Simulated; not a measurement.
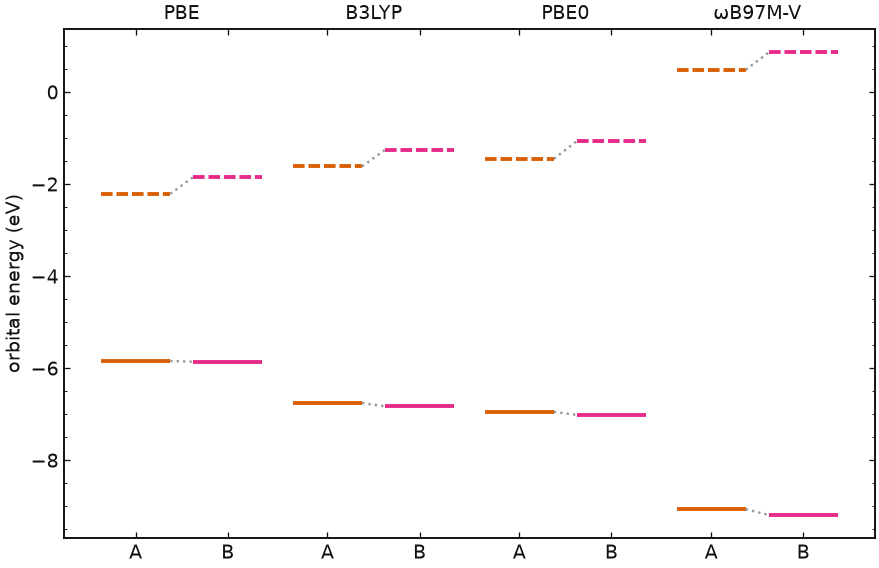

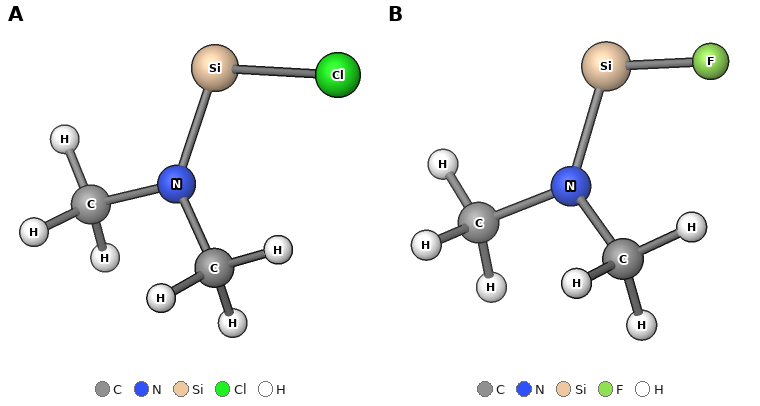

One change: A, C₂H₆ClNSi (SMILES CN(C)[Si]Cl), becomes B, C₂H₆FNSi (SMILES CN(C)[Si]F). Cl on Si is replaced by F. HOMO (solid) and LUMO (dashed) computed in def2-TZVPP at PBE0-D4/def2-TZVP geometries, both minima by their frequencies, gas phase. Empty levels above zero depend strongly on the basis.

What does the change do to HOMO and LUMO?

Answer. PBE: the HOMO falls by 0.02 eV, the LUMO rises by 0.36 eV, and the separation goes from 3.63 to 4.01 eV. B3LYP: the HOMO falls by 0.07 eV, the LUMO rises by 0.36 eV, and the separation goes from 5.14 to 5.57 eV. PBE0: the HOMO falls by 0.07 eV, the LUMO rises by 0.38 eV, and the separation goes from 5.50 to 5.95 eV. ωB97M-V: the HOMO falls by 0.13 eV, the LUMO rises by 0.38 eV, and the separation goes from 9.55 to 10.05 eV.

Do the functionals agree on the effect?

Answer. They agree on the direction for both levels; the HOMO shift lies between −0.13 and −0.02 eV and the LUMO shift between 0.36 and 0.38 eV, while the separations themselves differ by up to 6.0 eV between functionals.

Caveats: one conformer of each flexible molecule.
